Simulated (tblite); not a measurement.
# C8H7F3OSi: geometry relaxation

System: C8H7F3OSi, SMILES O=c1ccc([SiH3])ccc1C(F)(F)F.
Method: GFN2-xTB geometry optimisation, gas phase (tblite 0.8.0).

It belongs to a series of runs on one base structure; here: H replaced by SiH3.

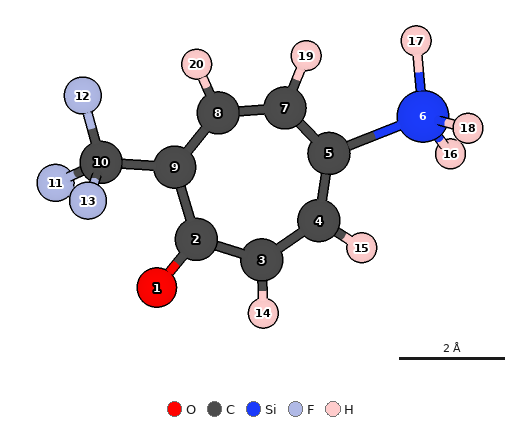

Figure 1. The input geometry (ball-and-stick view, seen at a tilt; atoms are numbered from 1 in the order of the input). Bond lengths as drawn: C–C 1.33 to 1.52 Å, C–F 1.36 to 1.37 Å, C–H 1.09 to 1.10 Å, C–O 1.22 Å, C–Si 1.98 Å and H–Si 1.47 to 1.48 Å.

**Input file**
```
{"job": {"kind": "relax", "xc": "GFN2-xTB", "basis": "xTB"}, "charge": 0, "multiplicity": 1}
O      2.115900     2.103500     0.674600
C      1.292800     1.284700     0.289000
C      0.114400     1.861900    -0.427200
C     -1.033600     1.235100    -0.722500
C     -1.361900    -0.061000    -0.477700
Si    -3.198100    -0.556100    -1.042100
C     -0.629400    -1.061400     0.037700
C      0.632600    -1.127000     0.505900
C      1.558800    -0.173400     0.627000
C      2.932000    -0.439300     1.120300
F      3.885300    -0.038900     0.233900
F      3.151900    -1.774200     1.312100
F      3.192800     0.154300     2.318600
H      0.196100     2.914500    -0.702600
H     -1.780900     1.876400    -1.194400
H     -3.600500     0.320700    -2.157300
H     -3.185400    -1.978800    -1.450200
H     -4.095800    -0.363300     0.122600
H     -1.132400    -2.035800     0.102600
H      0.940500    -2.131200     0.826700
```

The first line tells a small driver script what to run in tblite; the rest is the geometry in Å.

Launch command:
```bash
OMP_NUM_THREADS=1 python <driver script> task.json out
```

**Log**
```
step      E/eV     max force
  0   -1105.06272    3.716
  1   -1105.42553    1.395
  2   -1105.50380    0.853
  3   -1105.55470    0.574
  4   -1105.58677    0.580
  5   -1105.60410    0.470
  6   -1105.61869    0.272
  7   -1105.63187    0.270
  8   -1105.63845    0.181
  9   -1105.64098    0.113
 10   -1105.64247    0.110
 11   -1105.64415    0.105
 12   -1105.64568    0.091
 13   -1105.64686    0.096
 14   -1105.64786    0.099
 15   -1105.64871    0.094
 16   -1105.64925    0.054
 17   -1105.64958    0.034
 18   -1105.64988    0.050
 19   -1105.65027    0.076
 20   -1105.65074    0.076
 21   -1105.65111    0.045
 22   -1105.65137    0.036
 23   -1105.65158    0.034
 24   -1105.65177    0.041
 25   -1105.65192    0.032
 26   -1105.65203    0.021
 27   -1105.65212    0.025
 28   -1105.65221    0.029
 29   -1105.65230    0.027
 30   -1105.65239    0.018
 31   -1105.65248    0.023
 32   -1105.65256    0.029
 33   -1105.65263    0.024
 34   -1105.65270    0.019
 35   -1105.65279    0.022
 36   -1105.65288    0.028
 37   -1105.65295    0.025
 38   -1105.65299    0.015
 39   -1105.65302    0.014
 40   -1105.65305    0.018
 41   -1105.65310    0.023
 42   -1105.65316    0.023
 43   -1105.65322    0.019
 44   -1105.65329    0.026
 45   -1105.65341    0.034
 46   -1105.65359    0.047
 47   -1105.65380    0.046
 48   -1105.65398    0.033
 49   -1105.65409    0.028
 50   -1105.65417    0.025
 51   -1105.65425    0.025
 52   -1105.65434    0.027
 53   -1105.65444    0.029
 54   -1105.65459    0.036
 55   -1105.65476    0.039
 56   -1105.65494    0.041
 57   -1105.65512    0.043
 58   -1105.65532    0.040
 59   -1105.65559    0.045
 60   -1105.65592    0.061
 61   -1105.65625    0.056
 62   -1105.65654    0.037
 63   -1105.65680    0.035
 64   -1105.65701    0.035
 65   -1105.65712    0.037
 66   -1105.65731    0.032
 67   -1105.65747    0.027
 68   -1105.65773    0.036
 69   -1105.65796    0.038
 70   -1105.65819    0.030
 71   -1105.65833    0.028
 72   -1105.65844    0.022
 73   -1105.65857    0.030
 74   -1105.65871    0.031
 75   -1105.65881    0.024
 76   -1105.65886    0.025
 77   -1105.65895    0.020
 78   -1105.65903    0.015
 79   -1105.65914    0.027
 80   -1105.65925    0.039
 81   -1105.65940    0.043
 82   -1105.65956    0.034
 83   -1105.65976    0.032
 84   -1105.65993    0.036
 85   -1105.66011    0.036
 86   -1105.66042    0.042
 87   -1105.66100    0.065
 88   -1105.66200    0.097
 89   -1105.66330    0.117
 90   -1105.65616    0.351
 91   -1105.66493    0.082
 92   -1105.66559    0.066
 93   -1105.66626    0.118
 94   -1105.66697    0.047
 95   -1105.66721    0.038
 96   -1105.66777    0.042
 97   -1105.66799    0.074
 98   -1105.66849    0.064
 99   -1105.66913    0.081
100   -1105.66966    0.055
101   -1105.67000    0.049
102   -1105.67037    0.051
103   -1105.67072    0.046
104   -1105.67114    0.053
105   -1105.67154    0.049
106   -1105.67166    0.067
107   -1105.67206    0.043
108   -1105.67226    0.033
109   -1105.67252    0.022
110   -1105.67268    0.021
111   -1105.67278    0.018
112   -1105.67285    0.017
113   -1105.67293    0.015
114   -1105.67299    0.019
115   -1105.67304    0.022
116   -1105.67308    0.019
117   -1105.67314    0.016
118   -1105.67321    0.020
119   -1105.67326    0.016
120   -1105.67330    0.012
121   -1105.67333    0.011
122   -1105.67335    0.010
123   -1105.67338    0.009
```

**Trajectory as extended XYZ (Å, eV, eV/Å), 5 of the 124 frames kept, from step=0 to step=123**
```
20
Properties=species:S:1:pos:R:3:forces:R:3 step=0 energy=-1105.06272
O     2.1159    2.1035    0.6746    0.1600  -0.1220  -0.0390
C     1.2928    1.2847    0.2890    0.5260   0.7390   0.3510
C     0.1144    1.8619   -0.4272    0.9990  -0.6850   0.3470
C    -1.0336    1.2351   -0.7225    0.3290   2.5060  -0.5140
C    -1.3619   -0.0610   -0.4777   -3.0290  -2.0310  -0.7140
Si   -3.1981   -0.5561   -1.0421    0.4880   0.0330   0.3220
C    -0.6294   -1.0614    0.0377   -2.4940  -1.3310  -0.4400
C     0.6326   -1.1270    0.5059    2.6880  -1.5500   1.2030
C     1.5588   -0.1734    0.6270   -0.7180   2.3500  -0.9290
C     2.9320   -0.4393    1.1203    0.9500  -0.0930   0.3940
F     3.8853   -0.0389    0.2339   -0.5380  -0.2260   0.6740
F     3.1519   -1.7742    1.3121   -0.0350   0.6950  -0.0450
F     3.1928    0.1543    2.3186   -0.0410  -0.4390  -0.8360
H     0.1961    2.9145   -0.7026    0.3770  -0.3520   0.3190
H    -1.7809    1.8764   -1.1944   -0.0220  -0.2710   0.0400
H    -3.6005    0.3207   -2.1573    0.1140  -0.1360   0.1900
H    -3.1854   -1.9788   -1.4502    0.0310   0.3360   0.0910
H    -4.0958   -0.3633    0.1226    0.2530  -0.0210  -0.2750
H    -1.1324   -2.0358    0.1026   -0.0450   0.3430  -0.0950
H     0.9405   -2.1312    0.8267    0.0060   0.2540  -0.0450
20
Properties=species:S:1:pos:R:3:forces:R:3 step=31 energy=-1105.65248
O     2.2106    2.1412    0.6412   -0.0080  -0.0060   0.0120
C     1.3461    1.3415    0.3261   -0.0050  -0.0010  -0.0140
C     0.1487    1.8097   -0.3679    0.0080   0.0090  -0.0010
C    -1.0009    1.1982   -0.7231    0.0080   0.0020   0.0120
C    -1.4470   -0.1411   -0.5121    0.0050   0.0140  -0.0060
Si   -3.2312   -0.5540   -1.0427    0.0090   0.0030   0.0040
C    -0.6967   -1.1356    0.0381    0.0020   0.0010  -0.0010
C     0.6489   -1.1225    0.4876    0.0000  -0.0010  -0.0040
C     1.5241   -0.0958    0.5996   -0.0020   0.0070  -0.0020
C     2.9175   -0.4032    1.1143   -0.0100   0.0080  -0.0060
F     3.8694   -0.0006    0.2650    0.0040  -0.0050   0.0130
F     3.1270   -1.7240    1.2920    0.0020   0.0100  -0.0010
F     3.1646    0.1620    2.3011   -0.0020  -0.0060  -0.0080
H     0.2451    2.8622   -0.6117   -0.0030   0.0030  -0.0060
H    -1.7216    1.8281   -1.2341   -0.0020  -0.0130   0.0040
H    -3.5903    0.3295   -2.1500   -0.0020   0.0040  -0.0080
H    -3.2600   -1.9552   -1.4560   -0.0090  -0.0110   0.0020
H    -4.1013   -0.3284    0.1109   -0.0020   0.0100   0.0070
H    -1.1725   -2.1039    0.1300   -0.0090  -0.0160  -0.0050
H     1.0144   -2.0975    0.7887    0.0160  -0.0140   0.0090
20
Properties=species:S:1:pos:R:3:forces:R:3 step=62 energy=-1105.65654
O     2.1584    2.1483    0.7232   -0.0100   0.0050  -0.0100
C     1.3286    1.3398    0.3449   -0.0100  -0.0100   0.0330
C     0.1500    1.7985   -0.3863    0.0180  -0.0040  -0.0100
C    -0.9957    1.1799   -0.7395    0.0160   0.0120  -0.0160
C    -1.4331   -0.1638   -0.5370   -0.0150   0.0210   0.0260
Si   -3.2449   -0.5317   -0.9993   -0.0110  -0.0070  -0.0020
C    -0.6629   -1.1684   -0.0351   -0.0260   0.0120   0.0140
C     0.6818   -1.1443    0.4188   -0.0040  -0.0190  -0.0320
C     1.5288   -0.1010    0.5843   -0.0030  -0.0200  -0.0160
C     2.9113   -0.3915    1.1361    0.0050   0.0050   0.0010
F     3.8847    0.0807    0.3509    0.0070  -0.0010  -0.0080
F     3.1578   -1.7120    1.2611   -0.0130   0.0050  -0.0070
F     3.0892    0.1230    2.3582    0.0030   0.0010   0.0090
H     0.2464    2.8487   -0.6392   -0.0090   0.0070   0.0150
H    -1.7207    1.8031   -1.2528    0.0020   0.0030   0.0030
H    -3.5648    0.2445   -2.1973    0.0040  -0.0300  -0.0100
H    -3.3736   -1.9691   -1.2269   -0.0020   0.0010  -0.0160
H    -4.0873   -0.1061    0.1191    0.0220   0.0110   0.0050
H    -1.1254   -2.1462    0.0245    0.0140   0.0040   0.0130
H     1.0662   -2.1216    0.6894    0.0100   0.0050   0.0090
20
Properties=species:S:1:pos:R:3:forces:R:3 step=92 energy=-1105.66559
O     2.0234    2.1520    0.9640    0.0050   0.0310   0.0090
C     1.2673    1.3426    0.4581    0.0040  -0.0150   0.0040
C     0.1376    1.7982   -0.3494    0.0100  -0.0080  -0.0080
C    -0.9757    1.1660   -0.7729   -0.0090   0.0060   0.0210
C    -1.4230   -0.1728   -0.5528   -0.0100   0.0040   0.0610
Si   -3.2465   -0.5179   -0.9855    0.0300   0.0250   0.0070
C    -0.6552   -1.1750   -0.0441    0.0030  -0.0200  -0.0320
C     0.7032   -1.1560    0.3691   -0.0170  -0.0040   0.0110
C     1.5254   -0.1034    0.5855    0.0000  -0.0120  -0.0220
C     2.9244   -0.3921    1.0921   -0.0160  -0.0080   0.0150
F     3.8678    0.1974    0.3497   -0.0030  -0.0290   0.0040
F     3.2143   -1.7096    1.0794    0.0480   0.0100  -0.0440
F     3.1047   -0.0036    2.3590   -0.0070   0.0380   0.0220
H     0.2353    2.8516   -0.5873    0.0050   0.0000  -0.0020
H    -1.6784    1.7782   -1.3285    0.0000  -0.0090  -0.0200
H    -3.4900   -0.0849   -2.3600    0.0240   0.0070  -0.0320
H    -3.4872   -1.9491   -0.8318   -0.0150  -0.0180   0.0110
H    -4.0514    0.2786   -0.0593   -0.0140  -0.0130   0.0060
H    -1.1159   -2.1522    0.0323   -0.0150   0.0070   0.0030
H     1.1148   -2.1375    0.5794   -0.0220   0.0100  -0.0150
20
Properties=species:S:1:pos:R:3:forces:R:3 step=123 energy=-1105.67338
O     1.9012    2.1317    1.1763    0.0030   0.0050   0.0020
C     1.2141    1.3346    0.5664    0.0010   0.0040  -0.0060
C     0.1376    1.7910   -0.3111    0.0000   0.0020   0.0010
C    -0.9633    1.1566   -0.7600   -0.0010  -0.0030  -0.0040
C    -1.4351   -0.1664   -0.4965    0.0000  -0.0010  -0.0060
Si   -3.2424   -0.5043   -0.9923    0.0000   0.0000   0.0000
C    -0.6744   -1.1730    0.0115   -0.0030   0.0020  -0.0040
C     0.7002   -1.1633    0.3700    0.0000  -0.0030  -0.0020
C     1.5171   -0.1099    0.5974   -0.0020   0.0040  -0.0010
C     2.9438   -0.3861    1.0229   -0.0010   0.0040   0.0000
F     3.8306    0.3138    0.3057    0.0000   0.0080   0.0000
F     3.2902   -1.6797    0.8655   -0.0020  -0.0020  -0.0030
F     3.1607   -0.1077    2.3132   -0.0010  -0.0080   0.0040
H     0.2617    2.8351   -0.5758    0.0030  -0.0010   0.0050
H    -1.6352    1.7494   -1.3724    0.0050   0.0010   0.0010
H    -3.3276   -0.3536   -2.4460   -0.0020  -0.0020   0.0010
H    -3.5876   -1.8616   -0.5776   -0.0020   0.0020   0.0020
H    -4.0790    0.4945   -0.3277    0.0040  -0.0040   0.0030
H    -1.1472   -2.1417    0.1138   -0.0010  -0.0010   0.0010
H     1.1294   -2.1487    0.5138    0.0000  -0.0060   0.0060
```

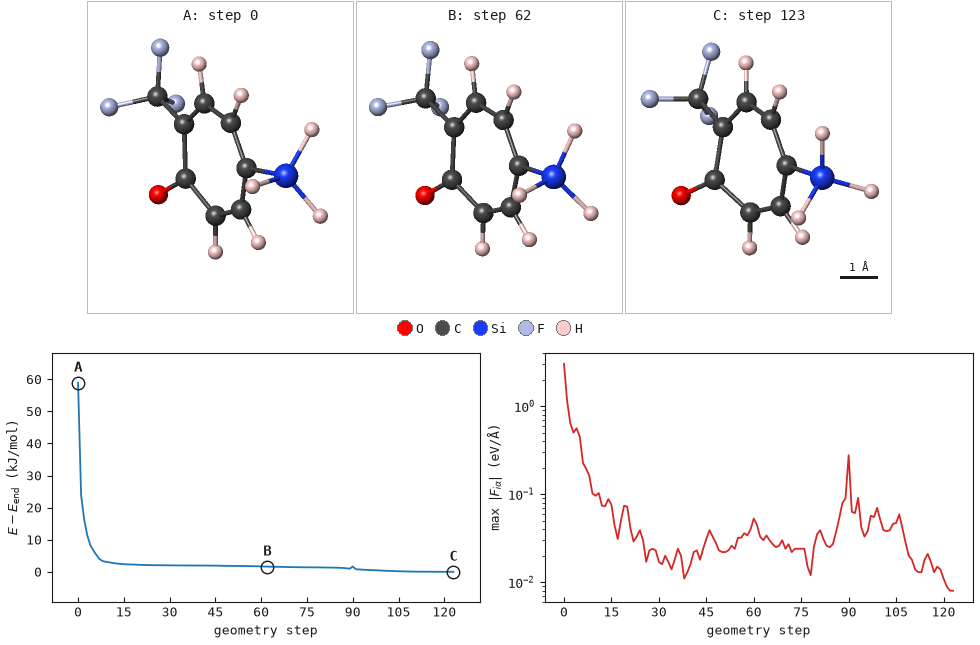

Figure 2. Frames of the relaxation (ball-and-stick view, seen at a tilt) above the curves, on which the letters mark them (steps are counted from 0).

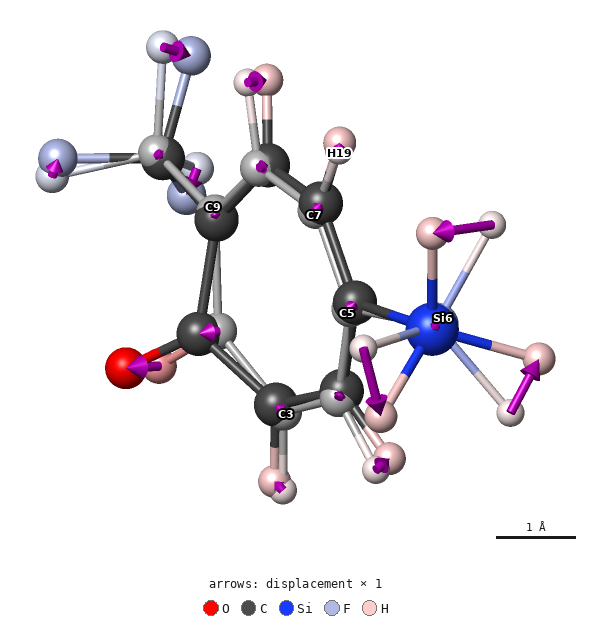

Figure 3. Start (faint) and end (solid) with the displacements as pink arrows, at true length (ball-and-stick view, seen at a tilt). The two geometries are laid on each other by the best rigid fit. The atom that moves furthest after the best rigid fit is H17 (0.97 Å). Largest moves by element: H 0.97 Å, O 0.54 Å, F 0.47 Å, C 0.29 Å, Si 0.08 Å. Among the contacts that change: C5–Si6 1.984 → 1.904 Å, C7–C8 1.348 → 1.421 Å, C4–C5 1.359 → 1.429 Å, C2–C9 1.520 → 1.476 Å. Among the angles that change: C3–C2–C9 127.9° → 118.0°, C2–C9–C8 122.9° → 129.4°, O1–C2–C3 115.0° → 120.8°. The energy falls by 58.9 kJ/mol in 123 geometry steps. Largest force component: 3 eV/Å at the start, 0.008 eV/Å at the end. (Atoms are counted from 1 in the order of the input.)

**Key numbers**

| quantity | value |
| --- | --- |
| outcome | converged |
| total energy | −1105.6734 eV |
| hardware | 1 CPU thread, shared host |
| wall time | 1.2 s |
| peak memory | 0.18 GiB |

Hardware: one thread of Arm Neoverse V2. The machine was shared with other jobs.
